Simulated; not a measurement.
**2H-MoSTe monolayer in a perpendicular field**

Wanted: the out-of-plane response of the 2H-MoSTe monolayer. A positive field points along +c.

Program: an electronic-structure code. Level of theory: plane-wave DFT, PBE-D3(BJ), built-in PAW (set soft_1); PAW set soft_1. Results are calculated unless marked as measured.

## (1) Set-up

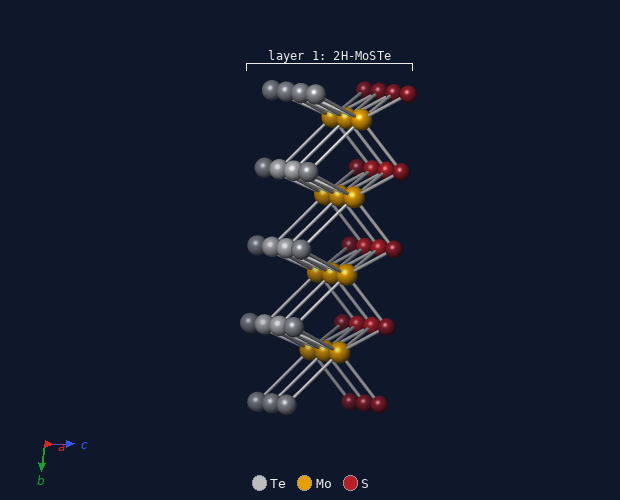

The starting structure, seen from the side, with the c axis across the page (tellurium light grey, molybdenum orange, sulfur red). 2×3×1 cells are drawn. Some periodic images of atoms are drawn too.

The cell holds 3 atoms: 1 Te, 1 Mo and 1 S. Its edges and angles: a = 3.365 Å, b = 3.365 Å, c = 37.999 Å, α = 90.0°, β = 90.0°, γ = 120.0°. Vacuum lies along c.

## (2) Relaxation

The starting cell is a guess, so the in-plane lattice and the atoms are relaxed first, with the slab cut off from its images along the normal.

input.yaml

```yaml
crystal:
  lattice:
    - [3.365, 0.0, 0.0]
    - [-1.6825, 2.9141754837, 0.0]
    - [0.0, 0.0, 37.999351553]
  atoms:
    - { symbol: Te, position: [0.3333333333, 0.6666666667, 0.4539551149] }
    - { symbol: Mo, position: [0.0, 0.0, 0.5065045491] }
    - { symbol: S, position: [0.3333333333, 0.6666666667, 0.5460448851] }
  periodic: [true, true, false]
kpoints:
  mp_grid: { grid: [12, 12, 1] }
hamiltonian:
  xc: pbe
  dispersion: d3bj
  pseudopotentials: { kind: paw, paw: { folder: soft_1 } }
scf:
  occupations: { method: fermi_dirac, width: 0.05 }
  convergence: { dr2_threshold: 1.0e-09 }
relax:
  f_tol: 0.004
  max_steps: 90
  cell: {}
output:
  write_potential: true
  write_density: true
  volumetric_format: npy
```

The run is started by

```bash
$ dft run input.yaml --threads 2 --pin off --max-ram 3072MiB --backend cpu --events-out ev --progress --plain --runs-dir out
```

Numbers of over 12 decimals in the logs are rounded to 6 here.

What it wrote:

```text
Warning: relax.cell: scf.convergence.dr2_threshold = 1e-9 eV is looser than the 1.64624868024e-10 eV advised for a relaxation that steers and ends on the stress (1e-10 eV for each atom of the cell: 3, times the square of relax.cell.stress_2d_tol = 0.05 N/m over 13.5 Å (the atoms' height at the walk's start and 5 Å past either face), 3.704e-2 GPa, over a crystal's default 0.05). What an SCF threshold leaves in a stress goes as its square root, and in the free energy as the threshold itself, and one threshold admits the most on a small cell: [figures from the program's tests cut] Set scf.convergence.dr2_threshold to 1.64624868024e-10 eV or tighter. [rest of the remark cut]
Engine: dft, aarch64-unknown-linux-gnu
Pseudopotentials: kind: paw
Pseudopotential: Te, paw, valence charge 16, recommended cutoff 420 eV (normal), soft_1/Te.paw
Pseudopotential: Mo, paw, valence charge 14, recommended cutoff 420 eV (normal), soft_1/Mo.paw
Pseudopotential: S, paw, valence charge 6, recommended cutoff 420 eV (normal), soft_1/S.paw
Functional definition: PBE
  parameter kappa = 0.804
  parameter beta = 0.066725
  exchange = pbe_x(kappa = kappa, mu = beta*pi^2/3)
  correlation = pbe_c(beta = beta)
Crystal: 3 atoms, lattice volume = 372.629 Å³
Basis set: ecut = 420 eV, 7363 PW (Γ), exchange–correlation on 48×48×512 points (8 copies of the dense FFT grid, shifted against one another)
Bands: 22, of which v1, the nominal top of the filled ones, is band 18 counted from 1 (17 counted from 0)
Symmetry: 6 space group operations
Space group: P3m1 (ITA 156), of the structure as read, at distance tolerance 7.2e-5 Å
k-points: 19 of 144 (time reversal used)
Non-local potential: Te, projectors of the file, l = 0: 2, l = 1: 2, l = 2: 2, l = 3: 1
Non-local potential: Mo, projectors of the file, l = 0: 3, l = 1: 2, l = 2: 2, l = 3: 1
Non-local potential: S, projectors of the file, l = 0: 2, l = 1: 2, l = 2: 1
PAW form: soft (Blöchl's): semilocal exchange-correlation on the pseudo side does not see the compensation charge
PAW one-centre angular grid: Te, 590 points (default); XC on 64 Gauss nodes
PAW one-centre angular grid: Mo, 590 points (default); XC on 64 Gauss nodes
PAW one-centre angular grid: S, 110 points (default); XC on 64 Gauss nodes
Initial density: superposition of atomic densities (neutral atoms: chi_scale 0, normalization atom)
Initial wavefunctions: pseudopotential atomic-orbital guess
Functional: x = pbe(κ = 0.804, μ = 0.219515), c = pbe(β = 0.066725)
SCF iter   1: F=—  HF=-12841.933035 eV  |F-HF|=—  |Δ(HF+E_count)|=         —  Δρ=2.89e-2  dr2=6.07e0  ethr=3.10e-3  ⟨swp⟩=18.6  Hψ=3945  notcnv=0
preconditioner: auto → Resta (q_TF=auto, 1.848 Å⁻¹)  ε∞=2.1  [insulator: Δε(μ)=1.405 eV  Ē_g=7.799 eV  σ=0.050 eV  W_gap=1.00  n_scr=22 (ndim 8)  ℏωp=8.2 eV  f_vac=0.793  D(μ)=0.00/eV (n_scr^D=0)  ε∞_Penn≈2.1  vacuum switching on, ρ_ref=4.4e-3 e/Å³]
SCF iter   2: F=—  HF=-12841.839183 eV  |F-HF|=—  |Δ(HF+E_count)|=   9.39e-2  Δρ=2.64e-2  dr2=1.26e1  ethr=3.10e-3  ⟨swp⟩=4.9  Hψ=1359  notcnv=0
preconditioner: auto → LDOS  [metal: Δε(μ)=0.046 eV  Ē_g=6.786 eV  σ=0.050 eV  W_gap=0.23  n_scr=22 (ndim 8)  ℏωp=8.2 eV  f_vac=0.795  D(μ)=1.63/eV (n_scr^D=10)  β→1.0]
SCF iter   3: F=—  HF=-12840.698479 eV  |F-HF|=—  |Δ(HF+E_count)|=    1.14e0  Δρ=5.73e-3  dr2=1.53e-1  ethr=3.10e-3  ⟨swp⟩=4.7  Hψ=1085  notcnv=0
SCF iter   4: F=—  HF=-12840.691473 eV  |F-HF|=—  |Δ(HF+E_count)|=   7.01e-3  Δρ=1.71e-3  dr2=3.40e-2  ethr=4.24e-4  ⟨swp⟩=4.6  Hψ=1244  notcnv=0
SCF iter   5: F=—  HF=-12840.697594 eV  |F-HF|=—  |Δ(HF+E_count)|=   6.12e-3  Δρ=1.91e-3  dr2=1.48e-1  ethr=9.44e-5  ⟨swp⟩=3.8  Hψ=949  notcnv=0  recentre
SCF iter   6: F=—  HF=-12840.687104 eV  |F-HF|=—  |Δ(HF+E_count)|=   1.05e-2  Δρ=6.31e-4  dr2=7.29e-3  ethr=9.44e-5  ⟨swp⟩=3.6  Hψ=778  notcnv=0
SCF iter   7: F=—  HF=-12840.686749 eV  |F-HF|=—  |Δ(HF+E_count)|=   3.55e-4  Δρ=1.88e-4  dr2=8.56e-5  ethr=2.03e-5  ⟨swp⟩=2.1  Hψ=664  notcnv=0
SCF iter   8: F=—  HF=-12840.686841 eV  |F-HF|=—  |Δ(HF+E_count)|=   9.17e-5  Δρ=5.46e-5  dr2=2.60e-5  ethr=2.38e-7  ⟨swp⟩=3.9  Hψ=1003  notcnv=0
SCF iter   9: F=—  HF=-12840.686848 eV  |F-HF|=—  |Δ(HF+E_count)|=   6.89e-6  Δρ=1.52e-5  dr2=1.75e-6  ethr=7.21e-8  ⟨swp⟩=2.3  Hψ=603  notcnv=0
SCF iter  10: F=—  HF=-12840.686842 eV  |F-HF|=—  |Δ(HF+E_count)|=   5.84e-6  Δρ=2.85e-6  dr2=5.70e-8  ethr=4.87e-9  ⟨swp⟩=3.7  Hψ=883  notcnv=0
SCF iter  11: F=—  HF=-12840.686842 eV  |F-HF|=—  |Δ(HF+E_count)|=   6.54e-9  Δρ=1.04e-6  dr2=7.91e-9  ethr=1.58e-10  ⟨swp⟩=3.8  Hψ=907  notcnv=0
SCF iter  12: F=-12840.686842 eV  HF=-12840.686842 eV  |F-HF|=4.63e-9  |Δ(HF+E_count)|=   1.04e-8  Δρ=2.47e-7  dr2=6.74e-10  ethr=2.78e-12  ⟨swp⟩=11.7  Hψ=3889  notcnv=0
SCF 1 converged in 12 iterations: F = -12840.686842 eV  dr2 = 6.74e-10
  greatest PAW one-centre occupation: 0.999 electrons in one spin orbital (limit 2), on the Mo atom at site 1 (counted from 0), in its partial waves of l = 0
relax step   1: F+E_penalty+E_count = -12840.68684197 eV  Δ(F+E_penalty+E_count) = +0.000e0 eV  max|allowed force component| = 1.147e0 eV/Å  Δτ_max = 0.0000 Å  P = -3.342 N/m  Ω = 372.629 Å³  fix = [c, alpha, beta]  reactions: c +0.000 N/m  (12 SCF iters, accepted)
Crystal: 3 atoms, lattice volume = 367.163 Å³
Basis set: ecut = 420 eV, 7291 PW (Γ), exchange–correlation on 48×48×512 points (8 copies of the dense FFT grid, shifted against one another)
Initial density: handed on by an earlier stage of this run
Initial wavefunctions: those handed on with the density
iter 1 solved again at ethr=5.69e-4 eV; its pass at ethr=3.10e-3 eV (dr2=2.05e-1 eV) is discarded
SCF iter   1: F=—  HF=-12840.551477 eV  |F-HF|=—  |Δ(HF+E_count)|=         —  Δρ=5.83e-3  dr2=2.08e-1  ethr=5.69e-4  ⟨swp⟩=2.0  Hψ=3980  notcnv=0
preconditioner: auto → Resta (q_TF=auto, 1.853 Å⁻¹)  ε∞=2.2  [insulator: Δε(μ)=0.852 eV  Ē_g=7.613 eV  σ=0.050 eV  W_gap=1.00  n_scr=22 (ndim 8)  ℏωp=8.2 eV  f_vac=0.808  D(μ)=0.00/eV (n_scr^D=0)  ε∞_Penn≈2.2  vacuum switching on, ρ_ref=4.2e-3 e/Å³]
SCF iter   2: F=—  HF=-12840.555385 eV  |F-HF|=—  |Δ(HF+E_count)|=   3.91e-3  Δρ=4.73e-3  dr2=2.26e-1  ethr=5.69e-4  ⟨swp⟩=3.7  Hψ=737  notcnv=0
SCF iter   3: F=—  HF=-12840.523015 eV  |F-HF|=—  |Δ(HF+E_count)|=   3.24e-2  Δρ=1.99e-3  dr2=8.89e-3  ethr=5.69e-4  ⟨swp⟩=3.2  Hψ=700  notcnv=0
SCF iter   4: F=—  HF=-12840.527490 eV  |F-HF|=—  |Δ(HF+E_count)|=   4.48e-3  Δρ=1.25e-3  dr2=2.28e-2  ethr=2.47e-5  ⟨swp⟩=3.3  Hψ=1129  notcnv=0
SCF iter   5: F=—  HF=-12840.525374 eV  |F-HF|=—  |Δ(HF+E_count)|=   2.12e-3  Δρ=6.08e-4  dr2=3.63e-3  ethr=2.47e-5  ⟨swp⟩=2.9  Hψ=599  notcnv=0
[...]
Crystal: 3 atoms, lattice volume = 365.498 Å³
Basis set: ecut = 420 eV, 7267 PW (Γ), exchange–correlation on 48×48×512 points (8 copies of the dense FFT grid, shifted against one another)
iter 1 solved again at ethr=3.47e-4 eV; its pass at ethr=3.10e-3 eV (dr2=1.25e-1 eV) is discarded
SCF iter   1: F=—  HF=-12840.781502 eV  |F-HF|=—  |Δ(HF+E_count)|=         —  Δρ=4.43e-3  dr2=1.21e-1  ethr=3.47e-4  ⟨swp⟩=2.1  Hψ=3718  notcnv=0
preconditioner: auto → Resta (q_TF=auto, 1.854 Å⁻¹)  ε∞=2.2  [insulator: Δε(μ)=1.215 eV  Ē_g=7.401 eV  σ=0.050 eV  W_gap=1.00  n_scr=22 (ndim 8)  ℏωp=8.2 eV  f_vac=0.799  D(μ)=0.00/eV (n_scr^D=0)  ε∞_Penn≈2.2  vacuum switching on, ρ_ref=4.0e-3 e/Å³]
SCF iter   2: F=—  HF=-12840.785867 eV  |F-HF|=—  |Δ(HF+E_count)|=   4.37e-3  Δρ=3.63e-3  dr2=1.68e-1  ethr=3.36e-4  ⟨swp⟩=4.3  Hψ=875  notcnv=0
SCF iter   3: F=—  HF=-12840.766613 eV  |F-HF|=—  |Δ(HF+E_count)|=   1.93e-2  Δρ=1.59e-3  dr2=8.59e-3  ethr=3.36e-4  ⟨swp⟩=3.5  Hψ=763  notcnv=0
SCF iter   4: F=—  HF=-12840.769429 eV  |F-HF|=—  |Δ(HF+E_count)|=   2.82e-3  Δρ=1.18e-3  dr2=3.22e-2  ethr=2.39e-5  ⟨swp⟩=3.5  Hψ=997  notcnv=0
SCF iter   5: F=—  HF=-12840.766885 eV  |F-HF|=—  |Δ(HF+E_count)|=   2.54e-3  Δρ=2.59e-4  dr2=2.96e-4  ethr=2.39e-5  ⟨swp⟩=2.6  Hψ=636  notcnv=0
SCF iter   6: F=—  HF=-12840.766849 eV  |F-HF|=—  |Δ(HF+E_count)|=   3.56e-5  Δρ=6.67e-5  dr2=2.42e-5  ethr=8.22e-7  ⟨swp⟩=4.0  Hψ=921  notcnv=0
SCF iter   7: F=—  HF=-12840.766807 eV  |F-HF|=—  |Δ(HF+E_count)|=   4.22e-5  Δρ=1.57e-5  dr2=1.83e-6  ethr=6.73e-8  ⟨swp⟩=2.6  Hψ=762  notcnv=0
SCF iter   8: F=—  HF=-12840.766804 eV  |F-HF|=—  |Δ(HF+E_count)|=   2.80e-6  Δρ=3.95e-6  dr2=1.04e-7  ethr=5.09e-9  ⟨swp⟩=3.7  Hψ=946  notcnv=0
SCF iter   9: F=—  HF=-12840.766804 eV  |F-HF|=—  |Δ(HF+E_count)|=   4.43e-9  Δρ=1.16e-6  dr2=7.13e-9  ethr=2.90e-10  ⟨swp⟩=3.9  Hψ=985  notcnv=0
SCF iter  10: F=-12840.766804 eV  HF=-12840.766804 eV  |F-HF|=6.57e-10  |Δ(HF+E_count)|=   2.28e-9  Δρ=2.61e-7  dr2=3.18e-10  ethr=2.78e-12  ⟨swp⟩=13.9  Hψ=3647  notcnv=0
SCF 3 converged in 10 iterations: F = -12840.766804 eV  dr2 = 3.18e-10
relax step   3: F+E_penalty+E_count = -12840.76680413 eV  Δ(F+E_penalty+E_count) = -7.996e-2 eV  max|allowed force component| = 2.759e-1 eV/Å  Δτ_max = 0.0499 Å  P = -0.698 N/m  Ω = 365.498 Å³  energy of the carried Pulay correction = +2.147e-4 eV  fix = [c, alpha, beta]  reactions: c -0.000 N/m  (10 SCF iters, accepted)
[...]
relax step   4: F+E_penalty+E_count = -12840.77077838 eV  Δ(F+E_penalty+E_count) = -3.974e-3 eV  max|allowed force component| = 4.497e-2 eV/Å  Δτ_max = 0.0183 Å  P = +0.071 N/m  Ω = 364.369 Å³  energy of the carried Pulay correction = +2.490e-4 eV  fix = [c, alpha, beta]  reactions: c +0.000 N/m  (9 SCF iters, accepted)
[...]
relax step   5: F+E_penalty+E_count = -12840.77087808 eV  Δ(F+E_penalty+E_count) = -9.970e-5 eV  max|allowed force component| = 3.123e-3 eV/Å  Δτ_max = 0.0030 Å  P = +0.001 N/m  Ω = 364.302 Å³  energy of the carried Pulay correction = +2.511e-4 eV  fix = [c, alpha, beta]  reactions: c +0.000 N/m  (8 SCF iters, accepted)
Initial wavefunctions: pseudopotential atomic-orbital guess (no wavefunctions were taken with the density)
iter 1 solved again at ethr=2.07e-7 eV; its pass at ethr=3.10e-3 eV (dr2=7.46e-5 eV) is discarded
SCF iter   1: F=—  HF=-12840.770660 eV  |F-HF|=—  |Δ(HF+E_count)|=         —  Δρ=1.21e-5  dr2=1.15e-7  ethr=2.07e-7  ⟨swp⟩=6.7  Hψ=5913  notcnv=0
preconditioner: auto → Resta (q_TF=auto, 1.855 Å⁻¹)  ε∞=2.2  [insulator: Δε(μ)=1.190 eV  Ē_g=7.401 eV  σ=0.050 eV  W_gap=1.00  n_scr=22 (ndim 8)  ℏωp=8.3 eV  f_vac=0.801  D(μ)=0.00/eV (n_scr^D=0)  ε∞_Penn≈2.2  vacuum switching on, ρ_ref=4.0e-3 e/Å³]
SCF iter   2: F=—  HF=-12840.770609 eV  |F-HF|=—  |Δ(HF+E_count)|=   5.07e-5  Δρ=5.62e-6  dr2=2.86e-8  ethr=3.18e-10  ⟨swp⟩=5.0  Hψ=1317  notcnv=0
SCF iter   3: F=—  HF=-12840.770609 eV  |F-HF|=—  |Δ(HF+E_count)|=   2.94e-8  Δρ=2.48e-6  dr2=7.27e-8  ethr=7.95e-11  ⟨swp⟩=3.6  Hψ=833  notcnv=0
SCF iter   4: F=—  HF=-12840.770609 eV  |F-HF|=—  |Δ(HF+E_count)|=  8.44e-10  Δρ=1.32e-6  dr2=3.15e-8  ethr=7.95e-11  ⟨swp⟩=2.9  Hψ=604  notcnv=0
SCF iter   5: F=—  HF=-12840.770609 eV  |F-HF|=—  |Δ(HF+E_count)|=   1.13e-9  Δρ=5.33e-7  dr2=3.60e-9  ethr=7.95e-11  ⟨swp⟩=1.5  Hψ=496  notcnv=0
SCF iter   6: F=-12840.770609 eV  HF=-12840.770609 eV  |F-HF|=8.37e-11  |Δ(HF+E_count)|=  2.71e-10  Δρ=2.16e-7  dr2=5.06e-10  ethr=2.78e-12  ⟨swp⟩=14.7  Hψ=3977  notcnv=0
SCF 6 converged in 6 iterations: F = -12840.770609 eV  dr2 = 5.06e-10
relax step   6: F+E_penalty+E_count = -12840.77060891 eV  Δ(F+E_penalty+E_count) = +2.692e-4 eV  max|allowed force component| = 2.992e-3 eV/Å  Δτ_max = 0.0000 Å  P = +0.002 N/m  Ω = 364.302 Å³  fix = [c, alpha, beta]  reactions: c +0.000 N/m  stress off target by 2.31e-3 N/m on what of the cell is left free  SCF on the basis re-selected at this cell (its energy is not comparable with the rows above)  (6 SCF iters)
basis re-selected at this cell: Δ(F+E_penalty+E_count) = +2.692e-4 eV, ΔP = +0.002 N/m vs the last step (what re-selecting the basis moved, of the pressure what is left beyond the Pulay correction that the steps carried, after the strain that the cell walked since its last selection, with what the two solves' SCF thresholds leave and, on support functions, any second-order correction that the steps lacked; it is no m [...]
SCF converged after 6 iterations
Free energy (F): -12840.770609 eV
Harris-Foulkes:  -12840.770609 eV  (|F-HF|=8.37e-11)
Internal energy: -12840.770608 eV  (E = F + TS)
E sigma→0 (E₀):  -12840.770608 eV
Entropy (-TS):   -0.000001 eV (-0.000 meV/atom)
Fermi energy:    -4.596255 eV
--- Per-component energies (eV) ---
  E_band       = -973.741585
  E_kinetic    = 701.013160
  E_local      = -99430.637994  (includes V_loc(G=0)·N_el)
  E_nonlocal   = 249.829861
  E_hartree    = 49238.598642
  E_xc         = -387.704513
  E_vxc        = -404.548636  (∫ρ·V_xc dr)
  E_paw        = -8492.455219  (= ΣΔE_a)
  E_vpaw       = -566.592619  (= ΣTr[D̂ρ^β])
  E_aug_tail   = 0.000137  (compensation charges beyond the density's cutoff)
  E_ewald      = 45281.667876
  E_disp       = -1.082559  (pairwise vdW)
  E_smearing   = -0.000001  (= −TS)
  E_closure    = 0.000000  (closes the sum)
  Σ components = -12840.770609   (vs F -12840.770609, Δ=0.00e0)
--- Forces (eV/Å), atoms counted from 1 ---
  atom   1  Te    -0.00000000    -0.00000000     0.00042646
  atom   2  Mo    -0.00000000     0.00000000     0.00256545
  atom   3  S      0.00000000    -0.00000000    -0.00299258
  max |Σ_I F_I| component: 6.62e-7 eV/Å
--- 2D stress c σ (N/m, compression-positive) ---
        0.002310       0.000000       0.000000
        0.000000       0.002310      -0.000000
        0.000000      -0.000000       0.000000
  P = ½ c Tr σ = 0.0023 N/m
--- Band table (eV; the first three rows and the last of 19) ---
  k-point 0: bands = [... 14 lower, -7.7560, -6.0867, -6.0867, -5.1640, -2.5561, -2.5561, -1.4239, -1.4239]
  k-point 1: bands = [... 14 lower, -7.5906, -6.2416, -6.1727, -5.1847, -2.6969, -2.5017, -2.0877, -1.5663]
  k-point 2: bands = [... 14 lower, -7.6793, -6.6333, -6.3011, -5.3850, -3.2159, -2.7022, -2.5857, -1.6856]
  k-point 18: bands = [... 14 lower, -8.5815, -8.3226, -7.2637, -5.4866, -3.9741, -3.0124, -2.2505, -0.8929]
  the weakly bound empty levels are not read free of the cell's end (no_gap_told)
--- Relaxed structure (5 steps of the walk, 4 accepted, 1 SCFs on fresh bases) ---
  F+E_penalty+E_count = -12840.77060891 eV   max|allowed force component| = 2.992e-3 eV/Å   (the final SCF, on the basis selected at the relaxed cell)
  cell:  # Å, volume = 364.3018 Å³
    - [3.327187, 0.0, 0]
    - [-1.663594, 2.881429, 0]
    - [0, 0, 37.999351553]
  atoms:
    - { symbol: Te, position: [0.333333, 0.666667, 0.455672] }
    - { symbol: Mo, position: [0, -3.700743415524894e-17, 0.505955] }
    - { symbol: S, position: [0.333333, 0.666667, 0.544878] }
```

The job ended after 84 s (2 threads of Arm Neoverse N1, shared host; peak memory 0.6 GiB; 2.8 min of CPU time).

Relaxation path:

```tsv
step	energy less that of the first step (eV)	largest force component (eV/Å)	volume (Å³)
1	0.0000	1.1471	372.63
2	0.1619	2.9049	367.16
3	-0.0800	0.2759	365.50
4	-0.0839	0.0450	364.37
5	-0.0840	0.0031	364.30
6*	-0.0838	0.0030	364.30
```

Relaxation steps marked * repeat the geometry before them on a plane-wave basis chosen anew for their cell, so energy and pressure can jump there. Relaxation step 2 was tried and not accepted.

The run keeps the 6 symmetry operations that it works with, so distortions that break them were not tested.

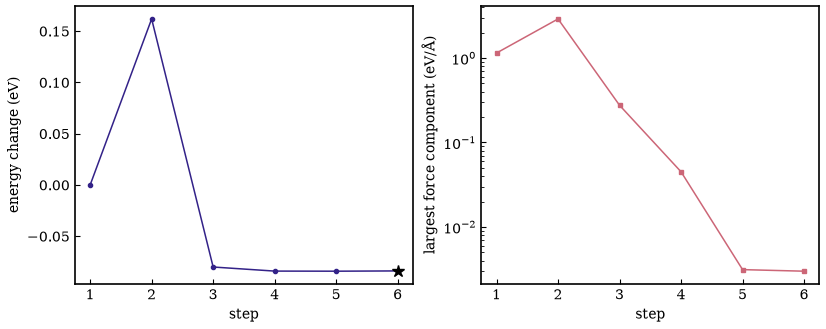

Energy and largest force along the relaxation. Stars mark steps on a basis chosen anew.

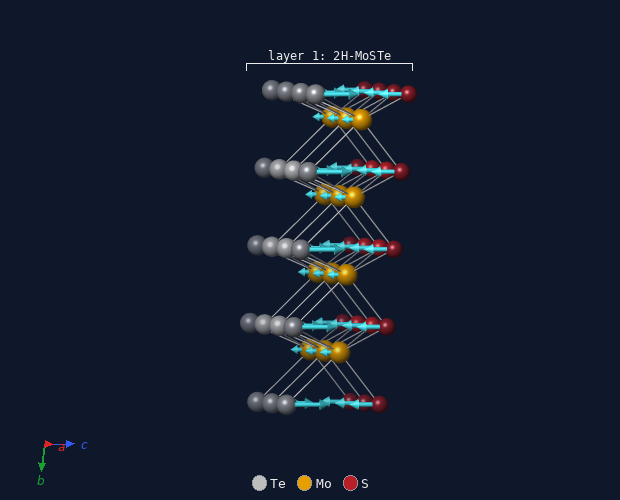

Displacements in the relaxation, exaggerated, measured against the changing cell; the longest in the cell stands for 0.07 Å. 2×3×1 cells are drawn. Some periodic images of atoms are drawn too.

```tsv
cell as run	before	after	change
a (Å)	3.365	3.327	-1.1 %
b (Å)	3.365	3.327	-1.1 %
```

The atoms that moved most (Å, along periodic axes as changes of fractional coordinates times the final cell, across vacuum about the mean position):

```tsv
atom	dx	dy	dz	length
Te1	0.000	0.000	0.065	0.065
S3	0.000	0.000	-0.044	0.044
Mo2	0.000	0.000	-0.021	0.021
```

The relaxed structure:

```cif
data_structure
_symmetry_space_group_name_H-M 'P 1'
_symmetry_Int_Tables_number 1
_cell_length_a 3.3272
_cell_length_b 3.3272
_cell_length_c 37.9994
_cell_angle_alpha 90.000
_cell_angle_beta 90.000
_cell_angle_gamma 120.000
_cell_volume 364.30
loop_
_atom_site_label
_atom_site_type_symbol
_atom_site_fract_x
_atom_site_fract_y
_atom_site_fract_z
_atom_site_occupancy
Te1 Te 0.33333 0.66667 0.45567 1
Mo2 Mo 0.00000 0.00000 0.50595 1
S3 S 0.33333 0.66667 0.54488 1
```

The lattice constant a goes from 3.365 to 3.327 Å.

[end of part 1 of 2]

[Logs are printed without paths, hosts, clocks, repeated set-up lines and the standing remarks that a program may print on its own settings, such as how far it seeks lower states.]

[Hosts, paths, dates, database ids (printed as entryN), source tags and the programs' standing remarks are cut or masked in the printed files.]

[Maps of the electrostatic potential energy from the program leave out the sawtooth potential of an applied field or a dipole correction, so their vacuum need not be flat; planar profiles and work functions include it.]
